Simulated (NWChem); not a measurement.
**Run report: HBr (charge +1), single-point calculation (part 1 of 4)**

HBr, charge +1, multiplicity 2, computed with B3LYP/6-31G*, UKS (NWChem 7.3.0).

The geometry is that of the parent species in another charge or spin state. The geometry comes from this level: PBE0-D4/def2-TZVP.

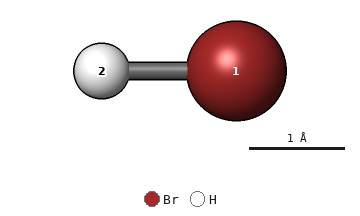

The input geometry (ball-and-stick view, seen on its broad side; atoms are numbered from 1 in the order of the input).

### Input file
```
start mol
title "BrH energy"
memory 2200 mb
charge 1

geometry noautosym nocenter noautoz
   Br    -0.603220     0.217960    -0.305050
   H      0.603220    -0.217960     0.305050
end

basis spherical bse
   * library 6-31G*
end

dft
   xc b3lyp
   mult 2
   grid xfine
   convergence energy 1e-08
   iterations 100
   mulliken
end

task dft
```

Run as:
```bash
nwchem mol.nw > mol.out
```

### What the program printed
```
Northwest Computational Chemistry Package (NWChem) 7.3.0
             --------------------------------------------------------

           Job information
           ---------------

    nwchem branch   = 7.3.0
    use scalapack   = T
    input           = mol.nw
    prefix          = mol.
    data base       = ./mol.db
    status          = startup
    nproc           =        1

           Memory information
           ------------------

    heap     =     72089596 doubles =      550.0 Mbytes
    stack    =     72089601 doubles =      550.0 Mbytes
    global   =    144179200 doubles =     1100.0 Mbytes (distinct from heap & stack)
    total    =    288358397 doubles =     2200.0 Mbytes
    verify   = yes
    hardfail = no

           Directory information
           ---------------------

  0 permanent = .
  0 scratch   = .

                                NWChem Input Module
                                -------------------

                                    BrH energy
                                    ----------

 Scaling coordinates for geometry "geometry" by  1.889725989
 (inverse scale =  0.529177249)

                             Geometry "geometry" -> ""
                             -------------------------

 Output coordinates in angstroms (scale by  1.889725989 to convert to a.u.)

  No.       Tag          Charge          X              Y              Z
 ---- ---------------- ---------- -------------- -------------- --------------
    1 Br                  35.0000    -0.60322000     0.21796000    -0.30505000
    2 H                    1.0000     0.60322000    -0.21796000     0.30505000

      Atomic Mass
      -----------

      Br                79.916500
      H                  1.007825

 Effective nuclear repulsion energy (a.u.)      13.0387509519

            Nuclear Dipole moment (a.u.)
            ----------------------------
        X                 Y               Z
 ---------------- ---------------- ----------------
   -38.7572973683    14.0040790000   -19.5996710358

            XYZ format geometry
            -------------------
     2
 geometry
 Br                   -0.60322000     0.21796000    -0.30505000
 H                     0.60322000    -0.21796000     0.30505000

 ==============================================================================
                                internuclear distances
 ------------------------------------------------------------------------------
       center one      |      center two      | atomic units |  angstroms
 ------------------------------------------------------------------------------
    2 H                |   1 Br               |     2.68431  |     1.42047
 ------------------------------------------------------------------------------
                         number of included internuclear distances:          1
 ==============================================================================

 Summary of "ao basis" -> "" (spherical)
 ------------------------------------------------------------------------------
       Tag                 Description            Shells   Functions and Types
 ---------------- ------------------------------  ------  ---------------------
 *                           6-31G*                   on all atoms

                                 NWChem DFT Module
                                 -----------------

                                    BrH energy

                      Basis "ao basis" -> "ao basis" (spherical)
                      -----
  [basis functions not shown]

 Summary of "ao basis" -> "ao basis" (spherical)
 ------------------------------------------------------------------------------
       Tag                 Description            Shells   Functions and Types
 ---------------- ------------------------------  ------  ---------------------
 Br                          6-31G*                 12       32   5s4p3d
 H                           6-31G*                  2        2   2s

 Summary of "ao basis" -> "ao basis" (spherical)
 ------------------------------------------------------------------------------
       Tag                 Description            Shells   Functions and Types
 ---------------- ------------------------------  ------  ---------------------
 Br                          6-31G*                 12       32   5s4p3d
 H                           6-31G*                  2        2   2s

  Caching 1-el integrals
  itol2e modified to match energy
  convergence criterion.
  tol_rho modified to match energy
  convergence criterion.

            General Information
            -------------------
          SCF calculation type: DFT
          Wavefunction type:  spin polarized.
          No. of atoms     :     2
          No. of electrons :    35
           Alpha electrons :    18
            Beta electrons :    17
          Charge           :     1
          Spin multiplicity:     2
          Use of symmetry is: off; symmetry adaption is: off
          Maximum number of iterations: 100
          AO basis - number of functions:    34
                     number of shells:    14
          Convergence on energy requested:  1.00D-08
          Convergence on density requested:  1.00D-05
          Convergence on gradient requested:  5.00D-04

              XC Information
              --------------
                         B3LYP Method XC Potential
                     Hartree-Fock (Exact) Exchange  0.200
                        Slater Exchange Functional  0.800 local
                    Becke 1988 Exchange Functional  0.720 non-local
              Lee-Yang-Parr Correlation Functional  0.810
                  VWN I RPA Correlation Functional  0.190 local

             Grid Information
             ----------------
          Grid used for XC integration:  xfine
          Radial quadrature: Mura-Knowles
          Angular quadrature: Lebedev.
          Tag              B.-S. Rad. Rad. Pts. Rad. Cut. Ang. Pts.
          ---              ---------- --------- --------- ---------
          Br                  1.15      160           7.0      1454
          H                   0.35      100           7.0      1202
          Grid pruning is: on
          Number of quadrature shells:   260
          Spatial weights used:  Erf1

          Convergence Information
          -----------------------
          Convergence aids based upon iterative change in
          total energy or number of iterations.
          Levelshifting, if invoked, occurs when the
          HOMO/LUMO gap drops below (HL_TOL):  1.00D-02
          DIIS, if invoked, will attempt to extrapolate
          using up to (NFOCK): 10 stored Fock matrices.

                    Damping( 0%)  Levelshifting(0.5)       DIIS
                  --------------- ------------------- ---------------
          dE  on:    start            ASAP                start
          dE off:    2 iters        100 iters           100 iters

      Screening Tolerance Information
      -------------------------------
          Density screening/tol_rho:  1.00D-11
          AO Gaussian exp screening on grid/accAOfunc:  18
          CD Gaussian exp screening on grid/accCDfunc:  20
          XC Gaussian exp screening on grid/accXCfunc:  20
          Schwarz screening/accCoul:  1.00D-09

      Superposition of Atomic Density Guess
      -------------------------------------

 Sum of atomic energies:       -2572.58551107

 Renormalizing density from      36.00 to     35

      Non-variational initial energy
      ------------------------------

 Total energy =   -2528.425284
 1-e energy   =   -3507.003976
 2-e energy   =     965.539941
 HOMO         =      -0.949231
 LUMO         =      -0.313900

   Time after variat. SCF:      0.2

     ---------------------------------------------
      Total Density - Mulliken Population Analysis
     ---------------------------------------------

    Atom       Charge   Shell Charges
 -----------   ------   -------------------------------------------------------
    1 Br  35    34.59   2.00  2.00  6.00  2.00  6.02  1.86  4.16  0.08  0.45  7.49  2.47  0.07
    2 H    1     0.41   0.24  0.17

     --------------------------------------------
      Spin Density - Mulliken Population Analysis
     --------------------------------------------

    Atom       Charge   Shell Charges
 -----------   ------   -------------------------------------------------------
    1 Br  35     1.00   0.00 -0.00 -0.00 -0.00 -0.00  0.00  0.90 -0.00  0.11  0.00 -0.00  0.00
    2 H    1     0.00  -0.00  0.00
   Time prior to 1st pass:      0.2

 Grid_pts file          = ./mol.gridpts.0
 Record size in doubles =  12289        No. of grid_pts per rec  =   3070
 Max. records in memory =    137        Max. recs in file   = *********

 Grid integrated density:      34.999992835789
 Requested integration accuracy:   0.10E-07

           Memory utilization after 1st SCF pass:
           Heap Space remaining (MW):       36.85            36848596
          Stack Space remaining (MW):       72.09            72089196

   convergence    iter        energy       DeltaE   RMS-Dens  Diis-err    time
 ---------------- ----- ----------------- --------- --------- ---------  ------
 d= 0,ls=0.0,diis     1  -2573.6258772791 -2.59D+03  3.12D-02  3.22D+00     0.6
                                                     2.96D-02  3.28D+00
 Grid integrated density:      34.999990130042
 Requested integration accuracy:   0.10E-07
 d= 0,ls=0.0,diis     2  -2573.7464241714 -1.21D-01  1.66D-02  2.26D+00     1.0
                                                     1.53D-02  2.27D+00
 Grid integrated density:      34.999991281157
 Requested integration accuracy:   0.10E-07
 d= 0,ls=0.0,diis     3  -2574.0392825515 -2.93D-01  1.69D-03  1.17D-03     1.3
                                                     1.71D-03  1.16D-03
 Grid integrated density:      34.999991270619
 Requested integration accuracy:   0.10E-07
 d= 0,ls=0.0,diis     4  -2574.0399450373 -6.62D-04  5.13D-04  2.54D-04     1.7
                                                     4.46D-04  1.97D-04
 d= 0,ls=0.0,diis     5  -2574.0401144491 -1.69D-04  5.49D-05  3.32D-06     2.1
                                                     4.22D-05  2.37D-06
  Resetting Diis
 d= 0,ls=0.0,diis     6  -2574.0401161462 -1.70D-06  1.27D-05  4.92D-08     2.5
                                                     1.76D-05  1.03D-07
 d= 0,ls=0.0,diis     7  -2574.0401162703 -1.24D-07  4.17D-06  5.92D-09     2.9
                                                     3.24D-06  3.67D-09
 d= 0,ls=0.0,diis     8  -2574.0401162797 -9.40D-09  2.22D-06  6.83D-10     3.2
                                                     3.04D-06  1.14D-09

         Total DFT energy =    -2574.040116279679
      One electron energy =    -3593.818553099904
           Coulomb energy =     1098.113892387947
    Exchange-Corr. energy =      -91.374206519641
 Nuclear repulsion energy =       13.038750951919

 Numeric. integr. density =       35.000000012715

     Total iterative time =      3.0s

                    DFT Final Alpha Molecular Orbital Analysis
                    ------------------------------------------

 Vector    1  Occ=1.000000D+00  E=-4.832293D+02
              MO Center= -6.0D-01,  2.2D-01, -3.1D-01, r^2= 7.2D-04
   Bfn.  Coefficient  Atom+Function         Bfn.  Coefficient  Atom+Function
  ----- ------------  ---------------      ----- ------------  ---------------
     1      0.995812  1 Br s

 Vector    2  Occ=1.000000D+00  E=-6.292250D+01
              MO Center= -6.0D-01,  2.2D-01, -3.1D-01, r^2= 1.2D-02
   Bfn.  Coefficient  Atom+Function         Bfn.  Coefficient  Atom+Function
  ----- ------------  ---------------      ----- ------------  ---------------
     2      1.036330  1 Br s                  1      0.313237  1 Br s

 Vector    3  Occ=1.000000D+00  E=-5.674451D+01
              MO Center= -6.0D-01,  2.2D-01, -3.1D-01, r^2= 9.5D-03
   Bfn.  Coefficient  Atom+Function         Bfn.  Coefficient  Atom+Function
  ----- ------------  ---------------      ----- ------------  ---------------
     5      0.899555  1 Br pz                 3     -0.400631  1 Br px
     4      0.150211  1 Br py

 Vector    4  Occ=1.000000D+00  E=-5.673996D+01
              MO Center= -6.0D-01,  2.2D-01, -3.1D-01, r^2= 9.5D-03
   Bfn.  Coefficient  Atom+Function         Bfn.  Coefficient  Atom+Function
  ----- ------------  ---------------      ----- ------------  ---------------
     3      0.846031  1 Br px                 5      0.427840  1 Br pz
     4     -0.305694  1 Br py

 Vector    5  Occ=1.000000D+00  E=-5.673610D+01
              MO Center= -6.0D-01,  2.2D-01, -3.1D-01, r^2= 9.5D-03
   Bfn.  Coefficient  Atom+Function         Bfn.  Coefficient  Atom+Function
  ----- ------------  ---------------      ----- ------------  ---------------
     4      0.936102  1 Br py                 3      0.340581  1 Br px

 Vector    6  Occ=1.000000D+00  E=-9.119928D+00
              MO Center= -6.0D-01,  2.2D-01, -3.0D-01, r^2= 1.0D-01
   Bfn.  Coefficient  Atom+Function         Bfn.  Coefficient  Atom+Function
  ----- ------------  ---------------      ----- ------------  ---------------
     6      1.089312  1 Br s                  2     -0.479272  1 Br s
     1     -0.124410  1 Br s

 Vector    7  Occ=1.000000D+00  E=-6.952955D+00
              MO Center= -6.0D-01,  2.2D-01, -3.0D-01, r^2= 1.1D-01
   Bfn.  Coefficient  Atom+Function         Bfn.  Coefficient  Atom+Function
  ----- ------------  ---------------      ----- ------------  ---------------
     9      0.967436  1 Br pz                 7     -0.430864  1 Br px
     5     -0.368869  1 Br pz                 3      0.164282  1 Br px
     8      0.161546  1 Br py                 4     -0.061595  1 Br py

 Vector    8  Occ=1.000000D+00  E=-6.942881D+00
              MO Center= -6.0D-01,  2.2D-01, -3.1D-01, r^2= 1.1D-01
   Bfn.  Coefficient  Atom+Function         Bfn.  Coefficient  Atom+Function
  ----- ------------  ---------------      ----- ------------  ---------------
     7      0.909825  1 Br px                 9      0.460101  1 Br pz
     3     -0.346900  1 Br px                 8     -0.328745  1 Br py
     5     -0.175428  1 Br pz                 4      0.125344  1 Br py

 Vector    9  Occ=1.000000D+00  E=-6.928542D+00
              MO Center= -6.0D-01,  2.2D-01, -3.0D-01, r^2= 1.1D-01
   Bfn.  Coefficient  Atom+Function         Bfn.  Coefficient  Atom+Function
  ----- ------------  ---------------      ----- ------------  ---------------
     8      1.007181  1 Br py                 4     -0.383946  1 Br py
     7      0.366442  1 Br px                 3     -0.139691  1 Br px

 Vector   10  Occ=1.000000D+00  E=-3.047309D+00
              MO Center= -6.0D-01,  2.2D-01, -3.1D-01, r^2= 1.2D-01
   Bfn.  Coefficient  Atom+Function         Bfn.  Coefficient  Atom+Function
  ----- ------------  ---------------      ----- ------------  ---------------
    21      0.535040  1 Br d  1              20      0.465965  1 Br d  0
    26      0.278298  1 Br d  1              25      0.242473  1 Br d  0
    19      0.198057  1 Br d -1              24      0.103020  1 Br d -1
    22     -0.094495  1 Br d  2              18      0.075790  1 Br d -2
    27     -0.049013  1 Br d  2              23      0.039306  1 Br d -2
```

Timing: the NWChem run behind this (2 atoms in its input) needed 3.9 s of wall time on one thread of Intel Xeon 6975P-C (Granite Rapids). The host was shared with other jobs.
